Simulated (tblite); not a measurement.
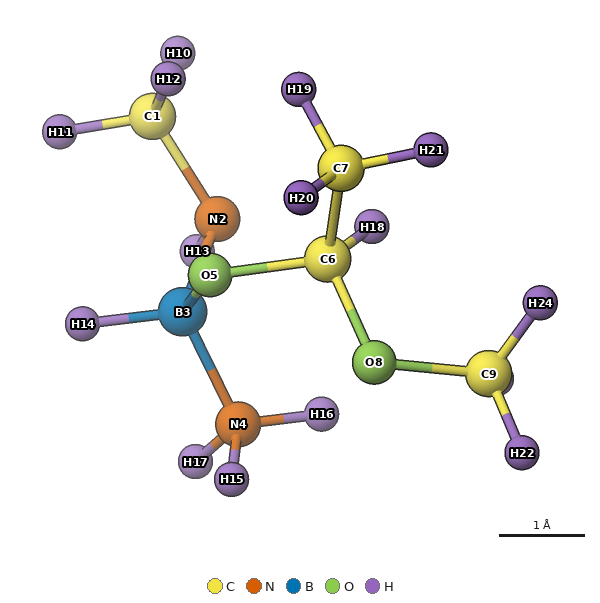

Fig. 1: The starting structure (ball-and-stick view, seen at a tilt; atoms are numbered from 1 in the order of the input).

# Geometry relaxation of C₄H₁₅BN₂O₂ (part 1 of 2)

C₄H₁₅BN₂O₂, computed with GFN2-xTB geometry optimisation, gas phase (tblite 0.8.0).

### Log
```
step      E/eV     max force
  0    -855.20630    2.983
  1    -855.54348    1.386
  2    -855.63340    0.549
  3    -855.66167    0.411
  4    -855.67824    0.335
  5    -855.69177    0.281
  6    -855.70543    0.299
  7    -855.71597    0.227
  8    -855.72382    0.197
  9    -855.73033    0.184
 10    -855.73659    0.161
 11    -855.74213    0.147
 12    -855.74665    0.147
 13    -855.75078    0.161
 14    -855.75523    0.175
 15    -855.75982    0.162
 16    -855.76423    0.136
 17    -855.76851    0.163
 18    -855.77262    0.177
 19    -855.77627    0.138
 20    -855.77947    0.112
 21    -855.78262    0.124
 22    -855.78613    0.162
 23    -855.78988    0.150
 24    -855.79317    0.117
 25    -855.79584    0.107
 26    -855.79847    0.112
 27    -855.80177    0.147
 28    -855.80598    0.148
 29    -855.81056    0.153
 30    -855.81475    0.120
 31    -855.81830    0.132
 32    -855.82156    0.129
 33    -855.82509    0.124
 34    -855.82897    0.160
 35    -855.83277    0.180
 36    -855.83627    0.124
 37    -855.83947    0.153
 38    -855.84198    0.193
 39    -855.84583    0.159
 40    -855.85041    0.155
 41    -855.85342    0.151
 42    -855.85667    0.121
 43    -855.85964    0.130
 44    -855.86270    0.116
 45    -855.86591    0.105
 46    -855.86937    0.145
 47    -855.87194    0.246
 48    -855.87694    0.219
 49    -855.88238    0.152
 50    -855.88806    0.134
 51    -855.89147    0.198
 52    -855.89552    0.102
 53    -855.89807    0.169
 54    -855.90014    0.090
 55    -855.90164    0.088
 56    -855.90697    0.123
 57    -855.90886    0.109
 58    -855.91125    0.106
 59    -855.91449    0.119
 60    -855.91753    0.144
 61    -855.92068    0.114
 62    -855.92275    0.101
 63    -855.92431    0.133
 64    -855.92521    0.180
 65    -855.92756    0.117
 66    -855.92951    0.072
 67    -855.93097    0.076
 68    -855.93201    0.084
 69    -855.93332    0.107
 70    -855.93490    0.073
 71    -855.93573    0.055
 72    -855.93626    0.058
 73    -855.93694    0.051
 74    -855.93758    0.047
 75    -855.93820    0.044
 76    -855.93883    0.057
 77    -855.93958    0.075
 78    -855.94041    0.076
 79    -855.94121    0.061
 80    -855.94192    0.074
 81    -855.94271    0.078
 82    -855.94389    0.070
 83    -855.94491    0.075
 84    -855.94568    0.058
 85    -855.94623    0.053
 86    -855.94660    0.039
 87    -855.94660    0.039
 88    -855.94675    0.028
 89    -855.94698    0.026
 90    -855.94709    0.031
 91    -855.94734    0.037
 92    -855.94753    0.033
 93    -855.94776    0.030
 94    -855.94799    0.033
 95    -855.94823    0.039
 96    -855.94845    0.039
 97    -855.94869    0.034
 98    -855.94894    0.029
 99    -855.94917    0.032
100    -855.94937    0.028
101    -855.94952    0.024
102    -855.94965    0.026
103    -855.94978    0.026
104    -855.94991    0.024
105    -855.95001    0.021
106    -855.95011    0.026
107    -855.95021    0.023
108    -855.95032    0.023
109    -855.95045    0.024
110    -855.95057    0.022
111    -855.95071    0.026
112    -855.95085    0.026
113    -855.95100    0.035
114    -855.95115    0.037
115    -855.95132    0.029
116    -855.95149    0.031
117    -855.95165    0.026
118    -855.95178    0.028
119    -855.95190    0.028
120    -855.95205    0.028
121    -855.95221    0.026
122    -855.95236    0.024
123    -855.95248    0.025
124    -855.95257    0.023
125    -855.95265    0.019
126    -855.95272    0.020
127    -855.95278    0.015
128    -855.95284    0.016
129    -855.95290    0.020
130    -855.95297    0.019
131    -855.95304    0.017
132    -855.95310    0.017
133    -855.95317    0.016
134    -855.95323    0.018
135    -855.95329    0.018
136    -855.95335    0.019
137    -855.95339    0.019
138    -855.95344    0.018
139    -855.95349    0.018
140    -855.95355    0.014
141    -855.95360    0.018
142    -855.95366    0.016
143    -855.95374    0.024
144    -855.95385    0.028
145    -855.95397    0.025
146    -855.95407    0.024
147    -855.95414    0.018
148    -855.95420    0.022
149    -855.95427    0.021
150    -855.95432    0.019
151    -855.95437    0.019
152    -855.95440    0.015
153    -855.95445    0.017
154    -855.95449    0.015
155    -855.95454    0.016
156    -855.95458    0.014
157    -855.95464    0.022
158    -855.95471    0.022
159    -855.95479    0.019
160    -855.95485    0.016
161    -855.95489    0.018
162    -855.95495    0.021
163    -855.95502    0.019
164    -855.95509    0.022
165    -855.95515    0.022
166    -855.95522    0.022
167    -855.95531    0.028
168    -855.95542    0.026
169    -855.95552    0.019
170    -855.95558    0.023
171    -855.95563    0.019
172    -855.95569    0.019
173    -855.95580    0.021
174    -855.95586    0.020
175    -855.95592    0.019
176    -855.95599    0.020
177    -855.95607    0.019
178    -855.95616    0.021
179    -855.95626    0.020
180    -855.95635    0.022
181    -855.95644    0.019
182    -855.95652    0.014
183    -855.95656    0.013
184    -855.95658    0.010
185    -855.95661    0.011
186    -855.95663    0.008
187    -855.95664    0.008
188    -855.95665    0.007
189    -855.95667    0.008
190    -855.95668    0.010
191    -855.95670    0.009
192    -855.95672    0.012
193    -855.95674    0.010
194    -855.95676    0.009
195    -855.95678    0.008
196    -855.95680    0.008
197    -855.95681    0.009
198    -855.95682    0.007
199    -855.95684    0.006
200    -855.95685    0.007
201    -855.95686    0.008
202    -855.95688    0.010
203    -855.95690    0.010
204    -855.95692    0.011
205    -855.95694    0.009
206    -855.95696    0.008
207    -855.95697    0.007
208    -855.95698    0.008
209    -855.95700    0.010
210    -855.95702    0.010
211    -855.95704    0.009
212    -855.95707    0.012
213    -855.95709    0.011
214    -855.95711    0.010
215    -855.95712    0.010
216    -855.95714    0.008
217    -855.95715    0.008
218    -855.95716    0.006
219    -855.95717    0.006
220    -855.95718    0.006
221    -855.95719    0.008
222    -855.95721    0.009
223    -855.95722    0.008
224    -855.95723    0.007
225    -855.95725    0.006
226    -855.95726    0.007
227    -855.95727    0.009
228    -855.95728    0.012
229    -855.95730    0.010
230    -855.95731    0.011
231    -855.95733    0.012
232    -855.95736    0.014
233    -855.95739    0.013
234    -855.95743    0.012
235    -855.95746    0.010
236    -855.95748    0.010
237    -855.95751    0.011
238    -855.95753    0.011
239    -855.95756    0.009
240    -855.95758    0.010
241    -855.95761    0.012
242    -855.95763    0.012
243    -855.95766    0.013
244    -855.95767    0.010
245    -855.95768    0.008
246    -855.95769    0.006
247    -855.95770    0.005
248    -855.95770    0.004
249    -855.95770    0.003
```

### Trajectory as extended XYZ (Å, eV, eV/Å), 9 of the 12 frames kept, from step=0 to step=249
```
24
Properties=species:S:1:pos:R:3:forces:R:3 step=0 energy=-855.20630
C    -2.7610    0.4245   -0.4904   -0.6810   0.0910  -0.3770
N    -1.7917   -0.6510   -0.4300    0.1920  -1.0120   0.4420
B    -1.0733   -0.6875    0.9647   -1.6780   2.4610  -0.1520
N    -0.2196   -1.9472    1.0876    1.1030  -2.3080   0.8040
O    -0.2686    0.5541    1.1872    0.9750  -1.1220  -1.3710
C     0.7867    0.7102    0.2483   -1.1040   1.1450   0.9720
C     1.0352    2.2138    0.0789   -0.0150   0.8650   0.2610
O     1.9650    0.1128    0.7918    0.0900  -0.7280  -0.8940
C     2.8028   -0.3751   -0.2405    0.4120   0.1650   0.3930
H    -3.2659    0.4088   -1.4803    0.2480   0.0240   0.3900
H    -3.5588    0.3055    0.2875    0.4270   0.3040  -0.3130
H    -2.2771    1.4123   -0.3743   -0.1250  -0.6880   0.1110
H    -2.3117   -1.5556   -0.5195    0.4310   0.9440  -0.1110
H    -1.9106   -0.7201    1.8157    0.0640   0.0170   0.4280
H     0.4371   -1.8454    1.9026   -0.6140   0.0540  -0.9900
H     0.3167   -2.1247    0.2300   -0.0810   0.1140   0.3180
H    -0.8388   -2.7732    1.2760    0.7420   0.8670  -0.2610
H     0.5193    0.3127   -0.7631    0.1230  -0.2440   0.6340
H     0.1023    2.7099   -0.2578    0.5940  -0.3440   0.2400
H     1.3463    2.6623    1.0572   -0.3180  -0.4630  -0.8470
H     1.8253    2.4054   -0.6650   -0.3030  -0.1010   0.3050
H     3.7124   -0.7936    0.2199   -0.3280   0.2110  -0.0010
H     2.3095   -1.1773   -0.8034   -0.0170   0.0940  -0.1460
H     3.1069    0.4383   -0.9264   -0.1380  -0.3440   0.1630
24
Properties=species:S:1:pos:R:3:forces:R:3 step=22 energy=-855.78613
C    -2.7744    0.4227   -0.5669   -0.0300   0.0060   0.0190
N    -1.8170   -0.6308   -0.2936    0.0540  -0.0990  -0.1160
B    -1.1679   -0.5735    1.0701    0.0160   0.0370   0.0230
N    -0.1964   -1.9746    1.1130    0.1100  -0.0930  -0.0040
O    -0.2416    0.5138    1.2123   -0.0010   0.0550   0.0420
C     0.7188    0.7054    0.2501   -0.0570   0.0080   0.0530
C     1.0232    2.1959    0.1178    0.0190   0.0510   0.0290
O     1.8709   -0.0407    0.6845    0.0930  -0.0500   0.0720
C     2.8090   -0.3938   -0.2941    0.0000   0.0230  -0.0140
H    -3.1521    0.3339   -1.5884    0.0520   0.0240  -0.0070
H    -3.6311    0.4077    0.1222   -0.0730   0.0090   0.0150
H    -2.2806    1.3848   -0.4470    0.0520   0.0020  -0.0270
H    -2.2615   -1.5207   -0.4794   -0.0790  -0.1020   0.0340
H    -1.8602   -0.6459    2.0382   -0.0370   0.0520   0.0130
H     0.5178   -1.7751    1.8088   -0.0170   0.0640  -0.0220
H     0.2487   -2.0301    0.2031   -0.0230  -0.0230  -0.0230
H    -0.6867   -2.8365    1.3264   -0.0230   0.0570   0.0040
H     0.3970    0.3096   -0.7305   -0.0190  -0.0740  -0.0690
H     0.1227    2.7006   -0.2193    0.0040   0.0080   0.0120
H     1.3028    2.5833    1.0923    0.0290   0.0210   0.0220
H     1.8215    2.3818   -0.5959    0.0280  -0.0400   0.0020
H     3.6674   -0.8058    0.2398   -0.0600  -0.0110  -0.0310
H     2.4105   -1.1547   -0.9820   -0.0080   0.0430  -0.0330
H     3.1474    0.4626   -0.8849   -0.0300   0.0350   0.0050
24
Properties=species:S:1:pos:R:3:forces:R:3 step=67 energy=-855.93097
C    -2.5553    0.3171   -0.7871    0.0060  -0.0180  -0.0140
N    -1.9195   -0.8176   -0.1472   -0.0180  -0.0120   0.0430
B    -1.2044   -0.6086    1.1671   -0.0060   0.0100   0.0190
N    -0.1845   -1.9835    1.2081    0.0340  -0.0120   0.0390
O    -0.3209    0.5283    1.2258    0.0240   0.0050   0.0190
C     0.6341    0.7326    0.2730    0.0400  -0.0150   0.0080
C     1.0466    2.2060    0.2908   -0.0060  -0.0050   0.0030
O     1.7520   -0.1409    0.5813   -0.0120   0.0360   0.0270
C     2.6933   -0.3026   -0.4468   -0.0290   0.0260   0.0330
H    -2.6949    0.1019   -1.8515   -0.0190   0.0460  -0.0330
H    -3.5351    0.5720   -0.3574    0.0230   0.0090   0.0180
H    -1.9105    1.1859   -0.6801   -0.0200   0.0280  -0.0290
H    -2.6004   -1.5636   -0.0721   -0.0060  -0.0640  -0.0400
H    -1.8364   -0.6421    2.1772   -0.0440  -0.0040  -0.0050
H     0.7429   -1.5451    1.2343   -0.0140  -0.0230  -0.0330
H    -0.3063   -2.4863    0.3367   -0.0090  -0.0080  -0.0360
H    -0.3340   -2.5930    2.0013    0.0160   0.0170   0.0450
H     0.2936    0.4464   -0.7432   -0.0210   0.0080   0.0030
H     0.1640    2.8043    0.0847    0.0080   0.0160  -0.0190
H     1.4110    2.4622    1.2816    0.0300  -0.0390  -0.0050
H     1.8088    2.4227   -0.4531   -0.0030  -0.0330   0.0000
H     3.3383   -1.1309   -0.1518    0.0020   0.0230  -0.0050
H     2.2026   -0.5415   -1.3987   -0.0010   0.0050  -0.0040
H     3.3034    0.5959   -0.5763    0.0260   0.0030  -0.0350
```

Timing: the GFN2-xTB geometry optimisation behind this (24 atoms in its input) took 1.5 s on one thread of Intel Xeon Platinum 8581C. The host was shared, so the time is rough.
